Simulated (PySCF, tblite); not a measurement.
# CH₂S: changes of charge, part 2 of 3

tblite 0.8.0 and PySCF 2.14.0. Atoms count from 0.

## 10. Optimising the geometry at PBE0-D3(BJ)/ma-def2-SVP

This step treats CH₂S+ (doublet), labelled `C=[S+]` (the label fixes atoms and charge, not where charge and spin sit).

What the job is given:

```
{"job": {"xc": "PBE0", "basis": "ma-def2-SVP", "d3": "d3bj", "grid": 1, "kind": "geom"}, "charge": 1, "multiplicity": 2}
C     -0.080663     0.017383    -0.218697
S      1.442028    -0.194836    -0.585334
H     -0.668981     0.869363    -0.565042
H     -0.651084    -0.672442     0.406555
```

The log of the run:

```text
step   0  E = -436.77745985  max force = 0.010973
step   1  E = -436.77828567  max force = 0.001227
step   2  E = -436.77829164  max force = 0.000053
optimisation converged
```

Run time: 2.1 s. Hardware: 1 thread of Arm Neoverse V1, shared host.

Along the way:

| step | energy from step 0 (eV) | largest force component (eV/Å) |
| --- | --- | --- |
| 0 | 0.0000 | 0.5643 |
| 1 | -0.0225 | 0.0631 |
| 2 | -0.0226 | 0.0027 |

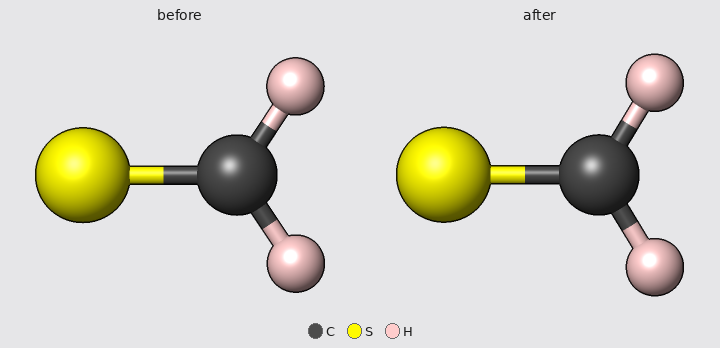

The geometry before (left) and after (right).

Distances of close pairs at the start and the end, largest changes first:

| bond | before (Å) | after (Å) | change (Å) |
| --- | --- | --- | --- |
| C0–H2 | 1.092 | 1.108 | +0.016 |
| C0–H3 | 1.092 | 1.108 | +0.016 |
| C0–S1 | 1.581 | 1.591 | +0.010 |

The end geometry stands in the next job.

| at the end point | value |
| --- | --- |
| point group (found at 0.08 Å tolerance) | C2v |
| rotational constants (GHz, main isotopes) | 278.8, 18.154, 17.044 |
| ⟨S²⟩ | 0.765 |

## 11. Harmonic vibrations (CH₂S+ (doublet), C=[S+]): PBE0-D3(BJ)/ma-def2-SVP

What the job is given:

```
{"job": {"xc": "PBE0", "basis": "ma-def2-SVP", "d3": "d3bj", "grid": 2, "kind": "hessian"}, "charge": 1, "multiplicity": 2}
C     -0.096911     0.020015    -0.215231
S      1.435413    -0.196691    -0.582557
H     -0.656990     0.900159    -0.588337
H     -0.640692    -0.704132     0.423129
```

The log of the run:

```text
coarse grid: 3952 points
cycle   1  E = -436.7148839538  dE =  4.396e-01  |g| = 1.555e-01  |ddm| = 1.513e+00
cycle   2  E = -436.7309960321  dE = -1.611e-02  |g| = 9.959e-02  |ddm| = 3.793e-01
cycle   3  E = -436.7356626789  dE = -4.667e-03  |g| = 4.406e-02  |ddm| = 1.367e-01
cycle   4  E = -436.7365219647  dE = -8.593e-04  |g| = 2.374e-02  |ddm| = 6.562e-02
cycle   5  E = -436.7369268062  dE = -4.048e-04  |g| = 4.125e-03  |ddm| = 3.255e-02
cycle   6  E = -436.7369738596  dE = -4.705e-05  |g| = 2.060e-03  |ddm| = 1.124e-02
cycle   7  E = -436.7369992246  dE = -2.537e-05  |g| = 1.230e-03  |ddm| = 1.018e-02
cycle   8  E = -436.7370125169  dE = -1.329e-05  |g| = 3.490e-04  |ddm| = 1.149e-02
cycle   9  E = -436.7370132942  dE = -7.773e-07  |g| = 8.745e-05  |ddm| = 3.053e-03
final grid: 33704 points
cycle  10  E = -436.7782860163  dE =  2.131e-06  |g| = 4.709e-03  |ddm| = 1.201e-02
cycle  11  E = -436.7782482646  dE =  3.775e-05  |g| = 9.170e-03  |ddm| = 1.344e-02
cycle  12  E = -436.7782989301  dE = -5.067e-05  |g| = 1.836e-04  |ddm| = 9.257e-03
cycle  13  E = -436.7782989692  dE = -3.912e-08  |g| = 6.542e-05  |ddm| = 3.174e-04
cycle  14  E = -436.7782989852  dE = -1.600e-08  |g| = 4.209e-05  |ddm| = 2.184e-04
cycle  15  E = -436.7782989960  dE = -1.080e-08  |g| = 2.122e-05  |ddm| = 2.433e-04
cycle  16  E = -436.7782989994  dE = -3.397e-09  |g| = 5.056e-06  |ddm| = 1.878e-04
cycle  17  E = -436.7782989996  dE = -1.412e-10  |g| = 8.630e-07  |ddm| = 4.187e-05
cycle  18  E = -436.7782989996  dE = -2.387e-12  |g| = 2.293e-07  |ddm| = 4.210e-06
converged SCF energy = -436.7782989996

mode    cm-1
  1     771.1
  2     996.1
  3    1091.5
  4    1348.2
  5    3044.1
  6    3159.8
ZPE 62.270  H(298)-E 72.605  G(298)-E 1.869 kJ/mol  S 237.25 J/(mol K)
```

It took 12 s on 1 thread of Arm Neoverse V1, shared host; peak memory 0.6 GiB.

Zero-point energy 62.27 kJ/mol (xTB gave 59.10).

## 12. Single point (CH₂S): wB97X-D3(BJ)/ma-def2-TZVP

Geometry: PBE0-D3(BJ)/ma-def2-SVP, that of another charge or spin state.

What the job is given:

```
{"job": {"kind": "sp", "xc": "wB97X", "basis": "ma-def2-TZVP", "d3": "d3bj", "grid": 2}, "charge": 0, "multiplicity": 1}
C     -0.096911     0.020015    -0.215231
S      1.435413    -0.196691    -0.582557
H     -0.656990     0.900159    -0.588337
H     -0.640692    -0.704132     0.423129
```

The log of the run:

```text
coarse grid: 3952 points
cycle   1  E = -437.4715981686  dE =  9.791e-02  |g| = 3.490e-01  |ddm| = 1.416e+00
cycle   2  E = -437.4659671490  dE =  5.631e-03  |g| = 4.534e-01  |ddm| = 6.069e-01
cycle   3  E = -437.5153512535  dE = -4.938e-02  |g| = 3.507e-02  |ddm| = 2.860e-01
cycle   4  E = -437.5158367940  dE = -4.855e-04  |g| = 9.590e-03  |ddm| = 5.691e-02
cycle   5  E = -437.5159043981  dE = -6.760e-05  |g| = 3.848e-03  |ddm| = 2.340e-02
cycle   6  E = -437.5159135871  dE = -9.189e-06  |g| = 1.570e-03  |ddm| = 1.050e-02
final grid: 33704 points
cycle   7  E = -437.5164739924  dE = -1.116e-05  |g| = 3.016e-03  |ddm| = 1.354e-02
cycle   8  E = -437.5164738631  dE =  1.294e-07  |g| = 3.555e-03  |ddm| = 3.624e-03
cycle   9  E = -437.5164767670  dE = -2.904e-06  |g| = 2.632e-04  |ddm| = 2.244e-03
cycle  10  E = -437.5164768255  dE = -5.857e-08  |g| = 9.575e-05  |ddm| = 7.596e-04
cycle  11  E = -437.5164768325  dE = -6.933e-09  |g| = 2.122e-05  |ddm| = 2.948e-04
converged SCF energy = -437.5164768325
```

Wall time 0.81 s (1 thread of Arm Neoverse V1, shared host).

## 13. Single point (CH₂S+ (doublet), C=[S+]): wB97X-D3(BJ)/ma-def2-TZVP

Geometry: PBE0-D3(BJ)/ma-def2-SVP.

What the job is given:

```
{"job": {"kind": "sp", "xc": "wB97X", "basis": "ma-def2-TZVP", "d3": "d3bj", "grid": 2}, "charge": 1, "multiplicity": 2}
C     -0.096911     0.020015    -0.215231
S      1.435413    -0.196691    -0.582557
H     -0.656990     0.900159    -0.588337
H     -0.640692    -0.704132     0.423129
```

The log of the run:

```text
final grid: 33704 points
cycle   1  E = -437.1601004928  dE = -3.197e-02  |g| = 1.675e-01  |ddm| = 4.229e-01
cycle   2  E = -437.1629914124  dE = -2.891e-03  |g| = 1.456e-01  |ddm| = 2.382e-01
cycle   3  E = -437.1720008796  dE = -9.009e-03  |g| = 2.186e-02  |ddm| = 1.017e-01
cycle   4  E = -437.1722931347  dE = -2.923e-04  |g| = 5.459e-03  |ddm| = 1.471e-02
cycle   5  E = -437.1723834651  dE = -9.033e-05  |g| = 2.837e-03  |ddm| = 1.083e-02
cycle   6  E = -437.1724151520  dE = -3.169e-05  |g| = 1.559e-03  |ddm| = 6.767e-03
cycle   7  E = -437.1724324279  dE = -1.728e-05  |g| = 9.155e-04  |ddm| = 6.225e-03
cycle   8  E = -437.1724403259  dE = -7.898e-06  |g| = 3.460e-04  |ddm| = 5.568e-03
cycle   9  E = -437.1724413459  dE = -1.020e-06  |g| = 8.247e-05  |ddm| = 2.483e-03
cycle  10  E = -437.1724413654  dE = -1.947e-08  |g| = 2.471e-05  |ddm| = 3.005e-04
cycle  11  E = -437.1724413664  dE = -9.650e-10  |g| = 5.524e-06  |ddm| = 5.093e-05
converged SCF energy = -437.1724413664
```

Run time: 1.9 s. Hardware: 1 thread of Arm Neoverse V1, shared host.

## 14. Single point (CH2S): wB97X-D3(BJ)/ma-def2-TZVP in N,N-dimethylformamide

Geometry: PBE0-D3(BJ)/ma-def2-SVP.

What the job is given:

```
{"job": {"kind": "sp", "xc": "wB97X", "basis": "ma-def2-TZVP", "d3": "d3bj", "grid": 2, "solvent": "N,N-dimethylformamide"}, "charge": 0, "multiplicity": 1}
C     -0.100015     0.016859    -0.204688
S      1.452509    -0.195374    -0.568340
H     -0.676394     0.878825    -0.573974
H     -0.655269    -0.690387     0.430193
```

The log of the run:

```text
final grid: 33704 points
cycle   1  E = -437.5210119790  dE = -7.039e-04  |g| = 2.027e-02  |ddm| = 1.074e-01
cycle   2  E = -437.5211166280  dE = -1.046e-04  |g| = 1.619e-02  |ddm| = 4.576e-02
cycle   3  E = -437.5211885141  dE = -7.189e-05  |g| = 3.936e-03  |ddm| = 1.397e-02
cycle   4  E = -437.5212018236  dE = -1.331e-05  |g| = 1.107e-03  |ddm| = 1.504e-02
cycle   5  E = -437.5212026538  dE = -8.302e-07  |g| = 4.290e-04  |ddm| = 2.551e-03
cycle   6  E = -437.5212027841  dE = -1.303e-07  |g| = 1.050e-04  |ddm| = 9.152e-04
cycle   7  E = -437.5212027982  dE = -1.412e-08  |g| = 2.311e-05  |ddm| = 5.438e-04
cycle   8  E = -437.5212027985  dE = -3.094e-10  |g| = 2.342e-06  |ddm| = 6.969e-05
converged SCF energy = -437.5212027985
```

It took 0.92 s on 1 thread of Arm Neoverse V1, shared host.

## 15. Single point (CH2S+ (doublet), C=[S+]): wB97X-D3(BJ)/ma-def2-TZVP in N,N-dimethylformamide

Geometry: PBE0-D3(BJ)/ma-def2-SVP.

What the job is given:

```
{"job": {"kind": "sp", "xc": "wB97X", "basis": "ma-def2-TZVP", "d3": "d3bj", "grid": 2, "solvent": "N,N-dimethylformamide"}, "charge": 1, "multiplicity": 2}
C     -0.096911     0.020015    -0.215231
S      1.435413    -0.196691    -0.582557
H     -0.656990     0.900159    -0.588337
H     -0.640692    -0.704132     0.423129
```

The log of the run:

```text
final grid: 33704 points
cycle   1  E = -437.2790408738  dE = -2.359e-04  |g| = 8.431e-03  |ddm| = 3.687e-02
cycle   2  E = -437.2790634984  dE = -2.262e-05  |g| = 6.527e-03  |ddm| = 1.284e-02
cycle   3  E = -437.2790854173  dE = -2.192e-05  |g| = 1.200e-03  |ddm| = 4.634e-03
cycle   4  E = -437.2790870248  dE = -1.607e-06  |g| = 2.898e-04  |ddm| = 2.445e-03
cycle   5  E = -437.2790871659  dE = -1.412e-07  |g| = 1.045e-04  |ddm| = 6.459e-04
cycle   6  E = -437.2790871979  dE = -3.200e-08  |g| = 5.248e-05  |ddm| = 2.723e-04
cycle   7  E = -437.2790872093  dE = -1.135e-08  |g| = 3.589e-05  |ddm| = 1.225e-04
cycle   8  E = -437.2790872202  dE = -1.095e-08  |g| = 1.765e-05  |ddm| = 1.778e-04
cycle   9  E = -437.2790872232  dE = -2.936e-09  |g| = 6.550e-06  |ddm| = 1.192e-04
converged SCF energy = -437.2790872232
```

Run time: 1.7 s. Hardware: 1 thread of Arm Neoverse V1, shared host.

## 16. Single point (CH₂S− (doublet)): wB97X-D3(BJ)/ma-def2-TZVP

Geometry: PBE0-D3(BJ)/ma-def2-SVP, that of another charge or spin state.

What the job is given:

```
{"job": {"kind": "sp", "xc": "wB97X", "basis": "ma-def2-TZVP", "d3": "d3bj", "grid": 2}, "charge": -1, "multiplicity": 2}
C     -0.100015     0.016859    -0.204688
S      1.452509    -0.195374    -0.568340
H     -0.676394     0.878825    -0.573974
H     -0.655269    -0.690387     0.430193
```

The log of the run:

```text
final grid: 33704 points
cycle   1  E = -437.5168245404  dE = -1.792e-02  |g| = 1.744e-01  |ddm| = 5.335e-01
cycle   2  E = -437.5209693862  dE = -4.145e-03  |g| = 1.555e-01  |ddm| = 3.619e-01
cycle   3  E = -437.5324837028  dE = -1.151e-02  |g| = 1.545e-02  |ddm| = 1.129e-01
cycle   4  E = -437.5326643675  dE = -1.807e-04  |g| = 5.709e-03  |ddm| = 3.188e-02
cycle   5  E = -437.5327701187  dE = -1.058e-04  |g| = 2.393e-03  |ddm| = 4.618e-02
cycle   6  E = -437.5327997697  dE = -2.965e-05  |g| = 9.486e-04  |ddm| = 3.070e-02
cycle   7  E = -437.5328042153  dE = -4.446e-06  |g| = 3.006e-04  |ddm| = 1.020e-02
cycle   8  E = -437.5328046729  dE = -4.575e-07  |g| = 1.338e-04  |ddm| = 1.730e-03
cycle   9  E = -437.5328047548  dE = -8.199e-08  |g| = 3.859e-05  |ddm| = 1.249e-03
cycle  10  E = -437.5328047605  dE = -5.682e-09  |g| = 8.319e-06  |ddm| = 3.966e-04
converged SCF energy = -437.5328047605
```

Wall time 1.8 s (1 thread of Arm Neoverse V1, shared host).

## 17. Optimising the geometry with GFN2-xTB

This step treats CH₂S− (doublet), labelled `[CH2][S-]` (the label fixes atoms and charge, not where charge and spin sit).

What the job is given:

```
{"job": {"kind": "relax", "xc": "GFN2-xTB", "basis": "xTB"}, "charge": -1, "multiplicity": 2}
C     -0.083800     0.010700    -0.210000
S      1.441800    -0.186700    -0.591400
H     -0.658900     0.871200    -0.570800
H     -0.657800    -0.675800     0.409600
```

The log of the run:

```text
step      E/eV     max force
  0    -177.66439    4.330
  1    -177.85850    1.033
  2    -177.87426    0.289
  3    -177.87624    0.075
  4    -177.87647    0.055
  5    -177.87669    0.062
  6    -177.87685    0.049
  7    -177.87696    0.029
  8    -177.87698    0.013
  9    -177.87699    0.012
 10    -177.87700    0.014
 11    -177.87702    0.032
 12    -177.87728    0.152
 13    -177.87670    0.332
 14    -177.87764    0.161
 15    -177.87886    0.151
 16    -177.87651    0.125
 17    -177.84739    1.698
 18    -177.87732    0.062
 19    -177.87767    0.088
 20    -177.87733    0.135
 21    -177.88153    0.221
 22    -177.77488    1.668
 23    -177.88259    0.298
 24    -177.88284    0.379
 25    -177.88246    0.395
 26    -177.81202    1.581
 27    -177.88934    0.144
 28    -177.89268    0.122
 29    -177.87327    0.674
 30    -177.89551    0.079
 31    -177.89642    0.046
 32    -177.89673    0.030
 33    -177.89677    0.021
 34    -177.89680    0.013
 35    -177.89682    0.008
```

Along the way: (not every step is listed) (the energy doesn't fall at every step)

| step | energy from step 0 (eV) | largest force (eV/Å) |
| --- | --- | --- |
| 0 | 0.0000 | 4.3299 |
| 1 | -0.1941 | 1.0326 |
| 2 | -0.2099 | 0.2889 |
| 3 | -0.2118 | 0.0749 |
| 4 | -0.2121 | 0.0552 |
| 5 | -0.2123 | 0.0624 |
| 6 | -0.2125 | 0.0491 |
| 7 | -0.2126 | 0.0287 |
| 8 | -0.2126 | 0.0134 |
| 10 | -0.2126 | 0.0139 |
| 12 | -0.2129 | 0.1521 |
| 14 | -0.2133 | 0.1615 |
| 16 | -0.2121 | 0.1252 |
| 18 | -0.2129 | 0.0623 |
| 20 | -0.2129 | 0.1353 |
| 22 | -0.1105 | 1.6682 |
| 24 | -0.2184 | 0.3790 |
| 26 | -0.1476 | 1.5805 |
| 28 | -0.2283 | 0.1222 |
| 30 | -0.2311 | 0.0787 |
| 31 | -0.2320 | 0.0458 |
| 32 | -0.2323 | 0.0299 |
| 33 | -0.2324 | 0.0206 |
| 34 | -0.2324 | 0.0135 |
| 35 | -0.2324 | 0.0079 |

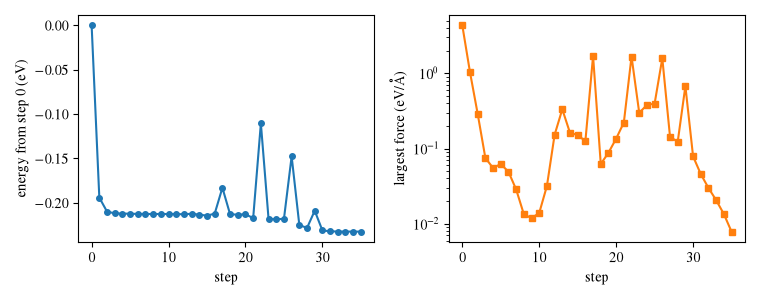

Energy and force, step by step.

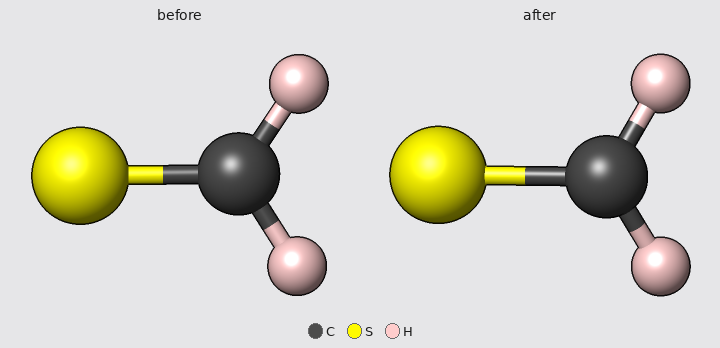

The geometry before (left) and after (right).

Close pairs (by a distance rule), those that changed most:

| bond | before (Å) | after (Å) | change (Å) |
| --- | --- | --- | --- |
| C0–S1 | 1.585 | 1.702 | +0.117 |
| C0–H2 | 1.096 | 1.088 | -0.008 |
| C0–H3 | 1.088 | 1.088 | -0.000 |

The end geometry stands in the next job.

(Continued in part 3 of 3.)
